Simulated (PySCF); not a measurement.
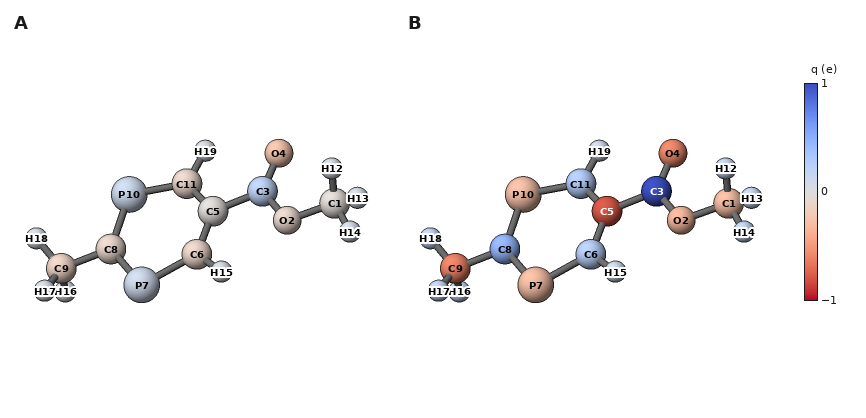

Atomic charges of one calculation by 2 schemes, on one colour scale. Computed geometry: GFN2-xTB optimisation. No frequency run is at hand to confirm it as a minimum. Level of theory: PBE0/pcSseg-1 (PySCF 2.14.0).

### The schemes are ESP-fitted, Hirshfeld. Which panel shows which?

A Hirshfeld, B ESP-fitted.

List the charges (e), one line for each set of equivalent atoms. Atoms whose distances differ by more than 0.02 Å in this geometry are listed apart.

```tsv
atom	Hirshfeld	ESP-fitted
C1	−0.03	−0.29
O2	−0.09	−0.32
C3	0.21	0.97
O4	−0.24	−0.57
C5	−0.02	−0.77
C6	−0.10	0.25
P7	0.10	−0.28
C8	−0.09	0.44
C9	−0.13	−0.59
P10	0.11	−0.28
C11	−0.10	0.27
H12	0.05	0.14
H13	0.05	0.14
H14	0.06	0.16
H15	0.04	0.09
H16	0.05	0.18
H17	0.04	0.17
H18	0.04	0.17
H19	0.04	0.10
```

The geometry is semi-empirical. Around P such bond lengths and angles can be off by a tenth of an ångström or more and by several degrees, and values that hang on the shape move with them.

The PBE0/pcSseg-1 NMR shielding run behind this (19 atoms in its input) took 48 s of wall time on one thread of Arm Neoverse V2, with a peak memory of 1.2 GiB. The host was shared with other jobs.
